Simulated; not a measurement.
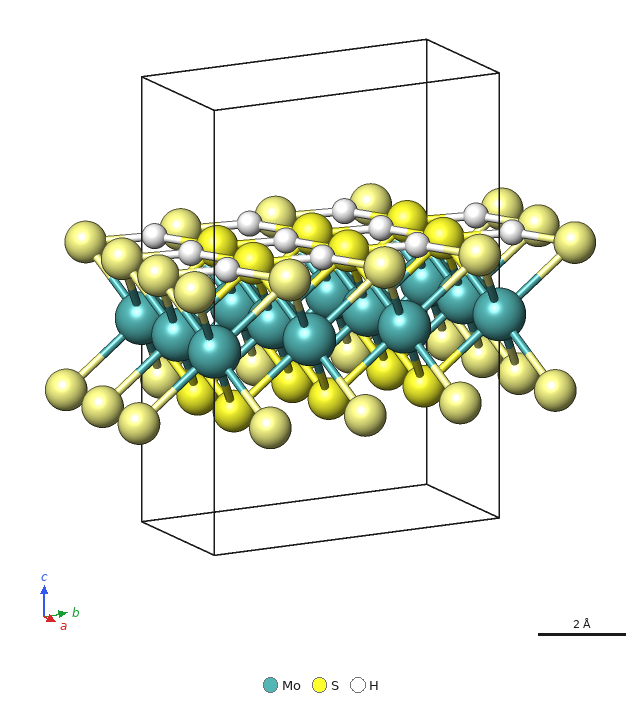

Figure 1. The input geometry (ball-and-stick view of the 2 × 3 repeat of the cell, with the vacuum cut short, seen slightly off an axis; neighbours outside the cell are drawn fainter).

# Single-point calculation, with input and output: MoHS2 (part 1 of 2)

System: MoHS2 (slab, 4 atoms in the cell).
Method: DFT PBE+D3(BJ), scalar-relativistic, plane waves, PAW, PAW set soft_1, spin-polarised.

Figures and captions count atoms from 1; the log counts them from 0 in places.

Log
```
Engine: dft, aarch64-unknown-linux-gnu
Pseudopotentials: kind: paw
Pseudopotential: Mo, paw, valence charge 14, recommended cutoff 420 eV (normal), [file]
Pseudopotential: S, paw, valence charge 6, recommended cutoff 420 eV (normal), [file]
Pseudopotential: H, paw, valence charge 1, recommended cutoff 420 eV (normal), [file]
Functional definition: PBE
  parameter kappa = 0.804
  parameter beta = 0.06672455060314922
  exchange = pbe_x(kappa = kappa, mu = beta*pi^2/3)
  correlation = pbe_c(beta = beta)
Crystal: 4 atoms, lattice volume = 172.074 Å³
Basis set: ecut = 420 eV, 3331 PW (Γ), exchange–correlation on 48×48×288 points (8 copies of the dense FFT grid, shifted against one another)
Bands: 18, of which v1, the nominal top of the filled ones, is band 14 counted from 1 (13 counted from 0)
Symmetry: 2 space group operations
k-points: 25 of 81 (time reversal used)
Non-local potential: Mo, projectors of the file, l = 0: 3, l = 1: 2, l = 2: 2, l = 3: 1
Non-local potential: S, projectors of the file, l = 0: 2, l = 1: 2, l = 2: 1
Non-local potential: H, projectors of the file, l = 0: 2, l = 1: 1
PAW form: soft (Blöchl's): semilocal exchange-correlation on the pseudo side does not see the compensation charge
PAW one-centre angular grid: Mo, 590 points (default); XC on 64 Gauss nodes
PAW one-centre angular grid: S, 110 points (default); XC on 64 Gauss nodes
PAW one-centre angular grid: H, 110 points (default); XC on 64 Gauss nodes
Initial density: superposition of atomic densities (neutral atoms: chi_scale 0, normalization atom)
Starting moments: Σ|m| = 1 μB on 1 of 4 sites
Initial wavefunctions: pseudopotential atomic-orbital guess
Functional: x = pbe(κ = 0.804, μ = 0.2195149727645171), c = pbe(β = 0.06672455060314922)
SCF iter   1: F=—  HF=-6777.932836 eV  |F-HF|=—  |Δ(HF+E_count)|=         —  Δρ=2.65e-2 (↑2.35e-2 ↓2.65e-2)  dr2=5.94e0  dr2_m=1.71e-1  M=0.322 μB ∫|m|=0.385 μB  β_m=0.30  ethr=3.10e-3  p=-0.000 e·Å  D=-8.59e-8 V/Å  ΔV_dip=0.00 eV  dr2_dipole=1.17e-1  V_vac-E_F(+/−)=5.45/5.45 eV  ⟨swp⟩=12.2  Hψ=7675  notcnv=0
efield: sawtooth ramp at fractional position 0.7611 (placed from the atoms, in the widest stretch of the axis that holds none; the zero of the levels goes with the place), width 0.0400; the density the first Hamiltonian is built on has a dipole p = -0.000 e·Å; the dipole correction subtracts the counter field D = -8.59e-8 V/Å, which shifts the + side's vacuum level by +0.00 eV against the − side's; the planar-averaged density in the ramp window peaks in size at 1.4e-6 e/Å³
preconditioner: auto → LDOS  [metal: Δε(μ)=0.012 eV  Ē_g=9.394 eV  σ=0.100 eV  W_gap=0.07  n_scr=12 (ndim 8)  ℏωp=12.3 eV  f_vac=0.650  D(μ)=1.73/eV (n_scr^D=8)]
spin=Collinear: LDOS preconditioning applied to the charge; magnetization (m = ρ↑ − ρ↓) channel mixes plain (no charge-response kernel on spin).
SCF iter   2: F=—  HF=-6777.330637 eV  |F-HF|=—  |Δ(HF+E_count)|=   6.02e-1  Δρ=1.84e-2 (↑1.52e-2 ↓1.84e-2)  dr2=2.40e0  dr2_m=1.17e-1  M=0.251 μB ∫|m|=0.319 μB  β_m=0.30  ethr=3.10e-3  p=0.016 e·Å  D=1.69e-2 V/Å  ΔV_dip=-0.34 eV  dr2_dipole=2.34e-2  V_vac-E_F(+/−)=4.99/5.33 eV  ⟨swp⟩=2.6  Hψ=1965  notcnv=0  defer=20  κ⁻¹=1.0e0(r=1)
SCF iter   3: F=—  HF=-6777.032694 eV  |F-HF|=—  |Δ(HF+E_count)|=   2.98e-1  Δρ=9.77e-3 (↑7.28e-3 ↓9.77e-3)  dr2=1.97e-1  dr2_m=7.95e-2  M=0.191 μB ∫|m|=0.273 μB  β_m=0.30  ethr=3.10e-3  p=0.042 e·Å  D=4.37e-2 V/Å  ΔV_dip=-0.88 eV  dr2_dipole=1.75e-2  V_vac-E_F(+/−)=4.42/5.30 eV  ⟨swp⟩=3.7  Hψ=2154  notcnv=0  defer=20  κ⁻¹=1.0e-2(r=2)
SCF iter   4: F=—  HF=-6777.101548 eV  |F-HF|=—  |Δ(HF+E_count)|=   6.89e-2  Δρ=7.05e-3 (↑5.48e-3 ↓7.05e-3)  dr2=6.06e-2  dr2_m=5.22e-2  M=0.161 μB ∫|m|=0.234 μB  β_m=0.30  ethr=7.29e-4  p=0.036 e·Å  D=3.79e-2 V/Å  ΔV_dip=-0.77 eV  dr2_dipole=3.10e-5  V_vac-E_F(+/−)=4.51/5.27 eV  ⟨swp⟩=3.2  Hψ=1910  notcnv=0  defer=12  κ⁻¹=4.7e-3(r=3)
SCF iter   5: F=—  HF=-6777.137629 eV  |F-HF|=—  |Δ(HF+E_count)|=   3.61e-2  Δρ=4.87e-3 (↑4.56e-3 ↓4.87e-3)  dr2=1.78e-3  dr2_m=3.43e-2  M=0.133 μB ∫|m|=0.201 μB  β_m=0.30  ethr=2.24e-4  p=0.039 e·Å  D=4.05e-2 V/Å  ΔV_dip=-0.82 eV  dr2_dipole=6.17e-5  V_vac-E_F(+/−)=4.42/5.24 eV  ⟨swp⟩=2.3  Hψ=1506  notcnv=0  defer=12  κ⁻¹=1.9e-4(r=4)
SCF iter   6: F=—  HF=-6777.163866 eV  |F-HF|=—  |Δ(HF+E_count)|=   2.62e-2  Δρ=3.78e-3 (↑3.67e-3 ↓3.78e-3)  dr2=2.46e-4  dr2_m=2.18e-2  M=0.116 μB ∫|m|=0.176 μB  β_m=0.30  ethr=6.57e-6  p=0.038 e·Å  D=4.00e-2 V/Å  ΔV_dip=-0.81 eV  dr2_dipole=8.28e-7  V_vac-E_F(+/−)=4.41/5.22 eV  ⟨swp⟩=3.5  Hψ=1947  notcnv=0  defer=12  κ⁻¹=1.2e-5(r=5)
SCF iter   7: F=—  HF=-6777.179557 eV  |F-HF|=—  |Δ(HF+E_count)|=   1.57e-2  Δρ=2.98e-3 (↑2.98e-3 ↓2.97e-3)  dr2=1.32e-4  dr2_m=1.40e-2  M=0.102 μB ∫|m|=0.155 μB  β_m=0.30  ethr=9.10e-7  p=0.038 e·Å  D=4.02e-2 V/Å  ΔV_dip=-0.81 eV  dr2_dipole=1.47e-5  V_vac-E_F(+/−)=4.41/5.22 eV  ⟨swp⟩=3.4  Hψ=1956  notcnv=0  defer=12  κ⁻¹=5.1e-6(r=6)
SCF iter   8: F=—  HF=-6777.189302 eV  |F-HF|=—  |Δ(HF+E_count)|=   9.75e-3  Δρ=2.39e-3 (↑2.39e-3 ↓2.38e-3)  dr2=2.32e-5  dr2_m=8.95e-3  M=0.092 μB ∫|m|=0.138 μB  β_m=0.55  ethr=4.88e-7  p=0.038 e·Å  D=4.04e-2 V/Å  ΔV_dip=-0.82 eV  dr2_dipole=1.52e-6  V_vac-E_F(+/−)=4.40/5.22 eV  ⟨swp⟩=3.3  Hψ=1861  notcnv=0  defer=12
Mixer restart at iter 8: flushing history
spin-set hold released at iteration 8 (site moments contracting): the magnetisation degrees of freedom join the quasi-Newton model from the next iteration; the mixer history was flushed
SCF iter   9: F=—  HF=-6777.199360 eV  |F-HF|=—  |Δ(HF+E_count)|=   1.01e-2  Δρ=1.58e-3 (↑1.58e-3 ↓1.52e-3)  dr2=7.78e-5  dr2_m=3.77e-3  M=0.074 μB ∫|m|=0.109 μB  β_m=0.58  ethr=8.58e-8  p=0.038 e·Å  D=4.03e-2 V/Å  ΔV_dip=-0.82 eV  dr2_dipole=8.63e-6  V_vac-E_F(+/−)=4.39/5.21 eV  ⟨swp⟩=4.1  Hψ=2396  notcnv=0  defer=12
density mixer auto → msr1: a metal under ldos (density of states about μ 1.08 of a free-electron gas's, 12 screened modes)
SCF iter  10: F=—  HF=-6777.207492 eV  |F-HF|=—  |Δ(HF+E_count)|=   8.13e-3  Δρ=3.63e-4 (↑3.63e-4 ↓3.39e-4)  dr2=6.55e-6  dr2_m=1.93e-4  M=0.025 μB ∫|m|=0.040 μB  β_m=0.79  ethr=8.58e-8  p=0.038 e·Å  D=4.04e-2 V/Å  ΔV_dip=-0.82 eV  dr2_dipole=3.34e-7  V_vac-E_F(+/−)=4.38/5.20 eV  ⟨swp⟩=5.0  Hψ=2759  notcnv=0  defer=12
SCF iter  11: F=—  HF=-6777.208078 eV  |F-HF|=—  |Δ(HF+E_count)|=   5.85e-4  Δρ=1.43e-4 (↑1.41e-4 ↓1.43e-4)  dr2=6.80e-6  dr2_m=3.06e-5  M=0.008 μB ∫|m|=0.014 μB  β_m=0.89  ethr=2.42e-8  p=0.039 e·Å  D=4.05e-2 V/Å  ΔV_dip=-0.82 eV  dr2_dipole=1.74e-7  V_vac-E_F(+/−)=4.38/5.20 eV  ⟨swp⟩=4.3  Hψ=2486  notcnv=0  defer=12
SCF iter  12: F=—  HF=-6777.208144 eV  |F-HF|=—  |Δ(HF+E_count)|=   6.60e-5  Δρ=3.89e-5 (↑3.89e-5 ↓3.57e-5)  dr2=1.40e-5  dr2_m=9.78e-7  M=0.000 μB ∫|m|=0.001 μB  β_m=0.80  ethr=2.42e-8  p=0.038 e·Å  D=4.02e-2 V/Å  ΔV_dip=-0.81 eV  dr2_dipole=1.21e-6  V_vac-E_F(+/−)=4.38/5.20 eV  ⟨swp⟩=3.0  Hψ=2053  notcnv=0  defer=12
SCF iter  13: F=—  HF=-6777.208142 eV  |F-HF|=—  |Δ(HF+E_count)|=   1.24e-6  Δρ=1.49e-5 (↑1.22e-5 ↓1.49e-5)  dr2=5.26e-7  dr2_m=2.60e-7  M=0.000 μB ∫|m|=0.001 μB  β_m=0.87  ethr=2.42e-8  p=0.038 e·Å  D=4.05e-2 V/Å  ΔV_dip=-0.82 eV  dr2_dipole=7.85e-8  V_vac-E_F(+/−)=4.38/5.20 eV  ⟨swp⟩=3.0  Hψ=1841  notcnv=0  defer=12
SCF iter  14: F=—  HF=-6777.208143 eV  |F-HF|=—  |Δ(HF+E_count)|=   6.46e-7  Δρ=6.57e-6 (↑6.57e-6 ↓4.67e-6)  dr2=7.90e-8  dr2_m=4.11e-8  M=0.000 μB ∫|m|=0.000 μB  β_m=0.86  ethr=3.70e-10  p=0.038 e·Å  D=4.04e-2 V/Å  ΔV_dip=-0.82 eV  dr2_dipole=1.23e-8  V_vac-E_F(+/−)=4.38/5.20 eV  ⟨swp⟩=14.3  Hψ=9096  notcnv=0
SCF iter  15: F=—  HF=-6777.208143 eV  |F-HF|=—  |Δ(HF+E_count)|=   6.13e-8  Δρ=1.79e-6 (↑1.79e-6 ↓1.71e-6)  dr2=2.96e-9  dr2_m=4.24e-9  M=0.000 μB ∫|m|=0.000 μB  β_m=0.89  ethr=2.93e-10  p=0.038 e·Å  D=4.04e-2 V/Å  ΔV_dip=-0.82 eV  dr2_dipole=6.88e-12  V_vac-E_F(+/−)=4.38/5.20 eV  ⟨swp⟩=11.2  Hψ=6757  notcnv=0
SCF iter  16: F=—  HF=-6777.208143 eV  |F-HF|=—  |Δ(HF+E_count)|=   9.42e-9  Δρ=6.59e-7 (↑5.09e-7 ↓6.59e-7)  dr2=1.28e-9  dr2_m=3.40e-10  M=0.000 μB ∫|m|=0.000 μB  β_m=0.81  ethr=1.10e-11  p=0.038 e·Å  D=4.04e-2 V/Å  ΔV_dip=-0.82 eV  dr2_dipole=2.17e-12  V_vac-E_F(+/−)=4.38/5.20 eV  ⟨swp⟩=10.1  Hψ=6268  notcnv=0
SCF iter  17: F=—  HF=-6777.208143 eV  |F-HF|=—  |Δ(HF+E_count)|=   1.83e-9  Δρ=1.78e-7 (↑1.72e-7 ↓1.78e-7)  dr2=1.13e-10  dr2_m=3.83e-11  M=0.000 μB ∫|m|=0.000 μB  β_m=0.83  ethr=4.76e-12  p=0.038 e·Å  D=4.04e-2 V/Å  ΔV_dip=-0.82 eV  dr2_dipole=6.34e-12  V_vac-E_F(+/−)=4.38/5.20 eV  ⟨swp⟩=9.1  Hψ=5799  notcnv=0
SCF iter  18: F=-6777.208143 eV  HF=-6777.208143 eV  |F-HF|=4.73e-11  |Δ(HF+E_count)|=  7.73e-11  Δρ=7.83e-8 (↑7.83e-8 ↓7.70e-8)  dr2=1.42e-11  dr2_m=7.46e-12  M=0.000 μB ∫|m|=0.000 μB  ethr=1.00e-12  p=0.038 e·Å  D=4.04e-2 V/Å  ΔV_dip=-0.82 eV  dr2_dipole=2.22e-12  V_vac-E_F(+/−)=4.38/5.20 eV  ⟨swp⟩=8.0  Hψ=4999  notcnv=0
SCF 1 converged in 18 iterations: F = -6777.208143 eV  dr2 = 1.42e-11
  greatest PAW one-centre occupation: 0.999 electrons in one spin orbital (limit 2), on the Mo atom at site 0 (counted from 0), in its partial waves of l = 0
```

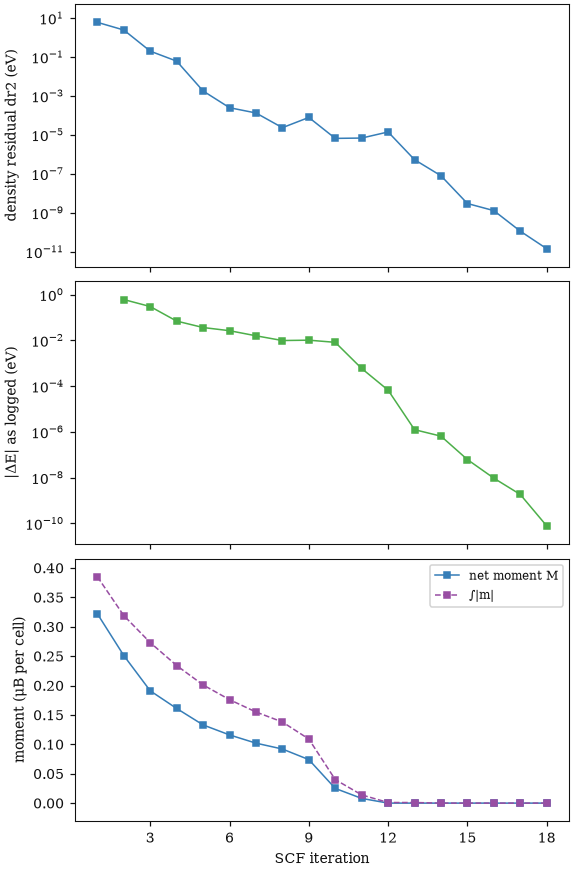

Figure 2. Convergence of the self-consistent field: density residual dr2, size of the energy change and magnetic moment against the SCF iteration. The residual falls unevenly and jumps up by a factor of two or more 2 times on the way down. The net moment goes from 0.3 to 0.0 μB per cell, and ∫|m| falls to zero.

The PBE+D3(BJ) single point behind this (4 atoms in its input) took 44 s of wall time on one thread of Arm Neoverse V1, with a peak memory of 0.45 GiB. Command: `dft run input.yaml --threads 1 --pin off --max-ram 3072MiB --backend cpu --events-out ev --progress --plain --runs-dir out`. The host was shared, so the time is rough. The program was a development build.
